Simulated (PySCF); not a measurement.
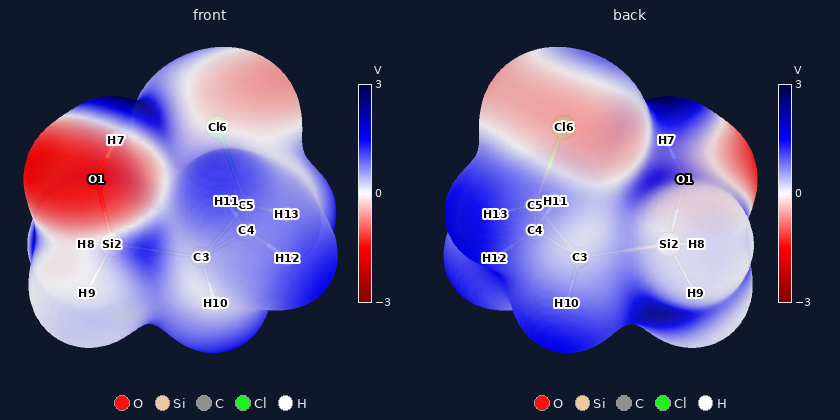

Figure. C3H7ClOSi. The molecular electrostatic potential painted on the density surface at 0.004 e/bohr³, seen from the front and from behind; the colour scale runs from red (negative) to blue (positive).

Geometry: GFN2-xTB.

The calculation used PBE0/def2-SVPD, SCF density, gas phase (PySCF).

Input file:

```
{"job": {"kind": "uv", "xc": "PBE0", "basis": "def2-SVPD", "nstates": 8, "ntriplets": 3}, "charge": 0, "multiplicity": 1}
O      1.793863     0.233348     1.525311
Si     1.554191     0.308123    -0.072770
C     -0.284801     0.156889    -0.514234
C     -1.331208     0.607750     0.471605
C     -1.188035    -0.837209     0.140430
Cl    -0.560152    -1.940513     1.361974
H      1.427360    -0.484581     2.041392
H      2.258140    -0.757663    -0.788292
H      2.006445     1.654586    -0.390389
H     -0.518380     0.335153    -1.557282
H     -0.992118     0.937343     1.442308
H     -2.213643     1.124289     0.121401
H     -1.956051    -1.337027    -0.434958
```

Run with:

```sh
OMP_NUM_THREADS=1 python probes_run.py task.json out
```

Q: Where is the surface potential most negative and most positive?

A: The most negative region (about −1.6 V) lies over O1, the most positive (about +2.7 V) over H7. Cl6 shows a σ-hole: about +0.8 V at the tip opposite its bond, against about −0.1 V on its flanks. O1 is a likely acceptor of a hydrogen bond.

Timing: the TDDFT PBE0/def2-SVPD run behind this (13 atoms in its input) took 59 s of wall time on one thread of Arm Neoverse N1, with a peak memory of 0.72 GiB. The host was shared with other jobs.
